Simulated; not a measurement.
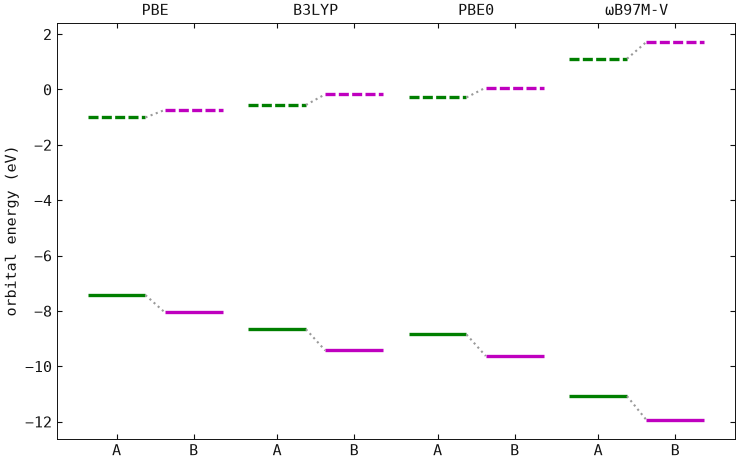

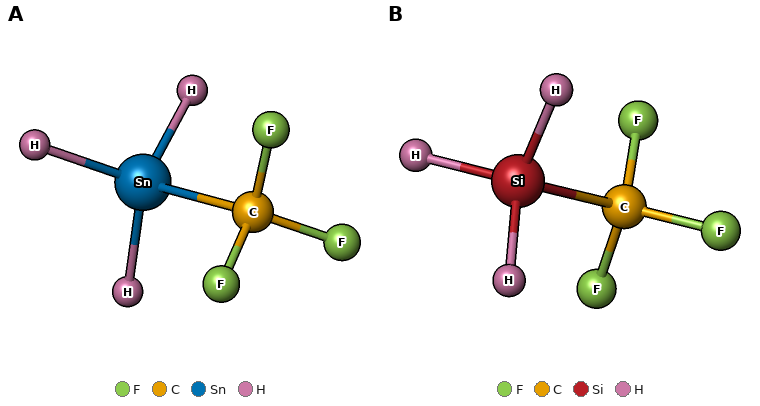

One change: A, CH₃F₃Sn (SMILES F[C](F)(F)[SnH3]), becomes B, CH₃F₃Si (SMILES FC(F)(F)[SiH3]). SnH₃ on C is replaced by SiH₃. HOMO (solid) and LUMO (dashed) computed in def2-TZVPP at PBE0-D4/def2-TZVP geometries, both minima by their frequencies, gas phase. Empty levels above zero depend strongly on the basis.

Q: What does the change do to HOMO and LUMO?

A: PBE: the HOMO falls by 0.62 eV, the LUMO rises by 0.27 eV, and the separation goes from 6.42 to 7.31 eV. B3LYP: the HOMO falls by 0.77 eV, the LUMO rises by 0.39 eV, and the separation goes from 8.10 to 9.26 eV. PBE0: the HOMO falls by 0.78 eV, the LUMO rises by 0.36 eV, and the separation goes from 8.57 to 9.70 eV. ωB97M-V: the HOMO falls by 0.86 eV, the LUMO rises by 0.60 eV, and the separation goes from 12.19 to 13.65 eV.

Q: Do the functionals agree on the effect?

A: They agree on the direction for both levels; the HOMO shift lies between −0.86 and −0.62 eV and the LUMO shift between 0.27 and 0.60 eV, while the separations themselves differ by up to 6.3 eV between functionals.

Note: core potentials past krypton; spin-orbit coupling is left out, and with Sn it can shift these values.
